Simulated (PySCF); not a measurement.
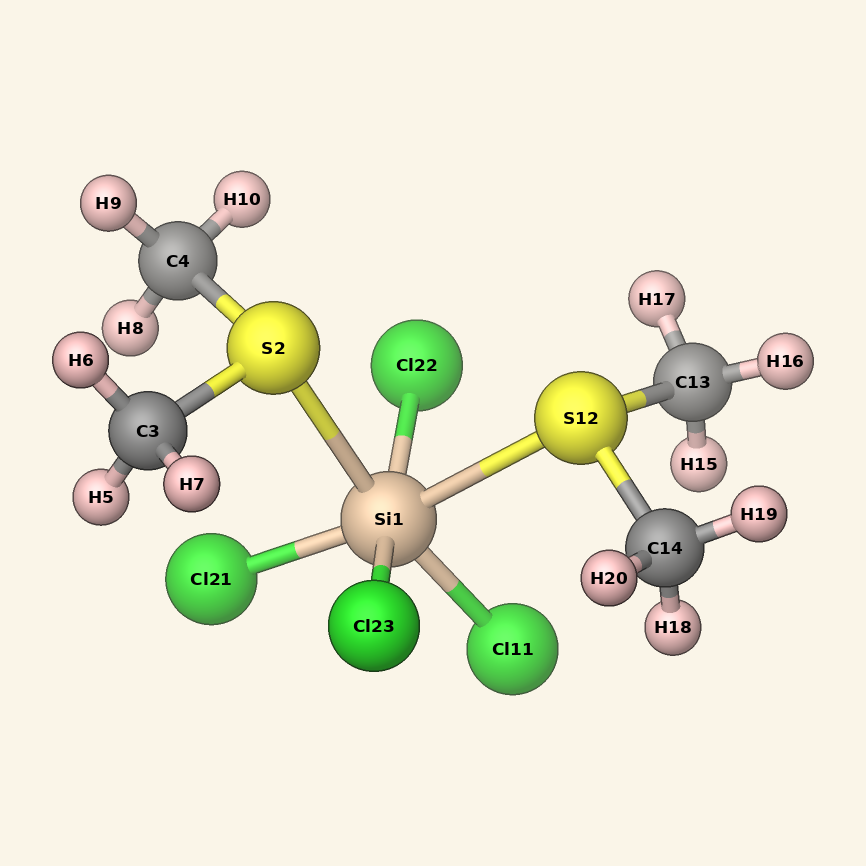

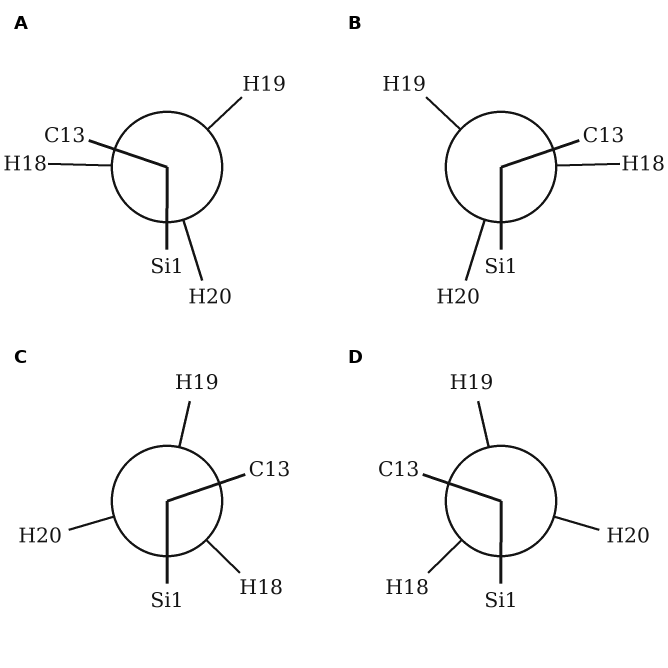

Atoms fade into the background with distance from the viewer. Bonds that would overlap in a projection are set slightly apart. Computed geometry: PBE0-D3(BJ)/def2-SVP optimisation. No frequency run is at hand to confirm it as a minimum.

Q: Which Newman projection shows the view along S12–C14, with S12 in front?

A: D. The torsion angle Si1–S12–C14–H18 is 45°, synclinal (gauche).

Cost: the PBE0-D3(BJ)/def2-SVP geometry optimisation behind this (23 atoms in its input) took 3.1 min on 2 threads of AMD EPYC 9R45, with a peak memory of 1.8 GiB. The host was shared, so the time is rough.
